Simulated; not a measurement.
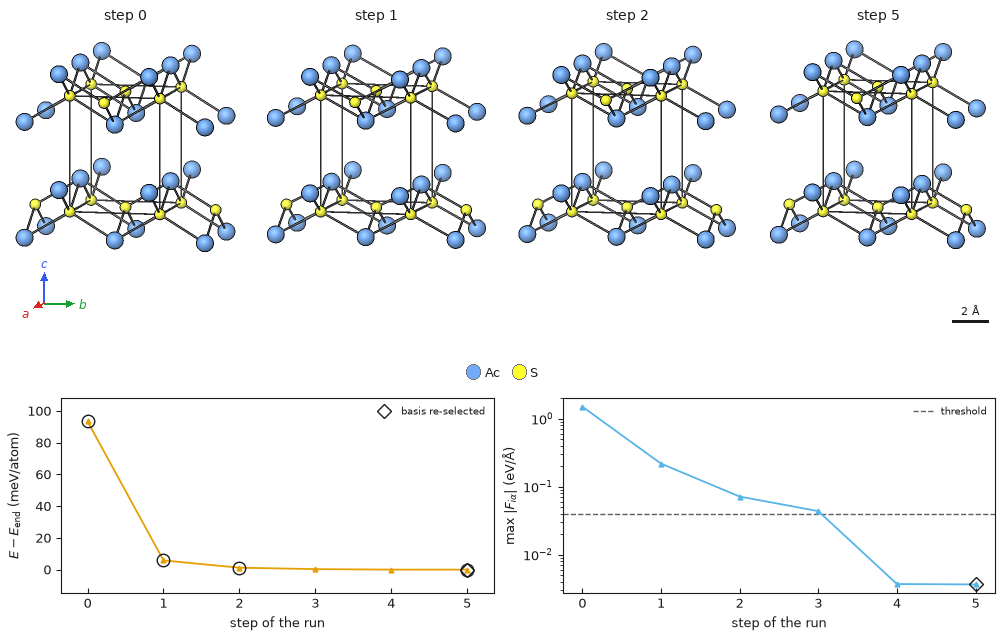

Frames of a relaxation of crystalline AcS (built on the PbO type) (coarse preliminary run), marked on the history of the run. The picture is a ball-and-stick view of the cell of the calculation, seen slightly off an axis.

The calculation used DFT PBEsol, scalar-relativistic, plane waves, PAW. Set-up: plane-wave cutoff 600 eV; k-point mesh 4 × 4 × 4; occupations gaussian; smearing width 0.05 eV; no spin polarisation; cell relaxed at fixed volume; force threshold 0.04 eV/Å; at most 40 steps.

**What happens along the run?**

The largest moves relative to the cell, 0.22 Å, are those of Ac atoms. S stays in place. The drawn cell changes at constant volume: a = b 5.206 → 5.108 Å (−1.9 %), c 6.560 → 6.814 Å (+3.9 %). Some distances before and after: Ac–S 3.031 → 2.911 Å. Among the angles between lasting bonds that change: S–Ac–S 118.3° → 122.7°, Ac–S–Ac 118.3° → 122.7°. The space group stays P4/nmm (No. 129). After 4 accepted moves (5 points after the start) the energy has fallen by 93.4 meV per atom. The largest force component goes from 1.5 to 0.0036 eV/Å. Pressure: −4.75 GPa at the start and −1.43 GPa at the end. The SCF was repeated once at an unchanged geometry on a basis and grid sized afresh for the cell, which shifted the energy by less than 0.05 meV per atom at most. From step 0 to 1: Ac atoms move most (0.20 Å), energy −87.6 meV per atom. From step 1 to 2: Ac atoms move most (0.03 Å), energy −4.6 meV per atom. From step 2 to 5: Ac atoms move most (0.02 Å), energy −1.2 meV per atom.

```json
{"step": "0", "E − E(0), meV/atom": "0.00", "largest force component, eV/Å": "1.5067", "pressure, GPa": "-4.75", "note": ""}
{"step": "1", "E − E(0), meV/atom": "-87.58", "largest force component, eV/Å": "0.2185", "pressure, GPa": "-2.13", "note": ""}
{"step": "2", "E − E(0), meV/atom": "-92.16", "largest force component, eV/Å": "0.0715", "pressure, GPa": "-1.37", "note": ""}
{"step": "3", "E − E(0), meV/atom": "-93.06", "largest force component, eV/Å": "0.0436", "pressure, GPa": "-1.37", "note": ""}
{"step": "4", "E − E(0), meV/atom": "-93.37", "largest force component, eV/Å": "0.0037", "pressure, GPa": "-1.43", "note": ""}
{"step": "5", "E − E(0), meV/atom": "-93.38", "largest force component, eV/Å": "0.0036", "pressure, GPa": "-1.43", "note": "same geometry, new basis"}
```

The PBEsol fixed-volume relaxation behind this (4 atoms in its input) took 46 s of wall time on 4 threads of Arm Neoverse N1, with a peak memory of 0.95 GiB. The command was `dft run input.yaml --threads 4 --pin off --max-ram 4096MiB --backend cpu --events-out ev --progress --plain --runs-dir out`. The host was shared, and the program was a development build.
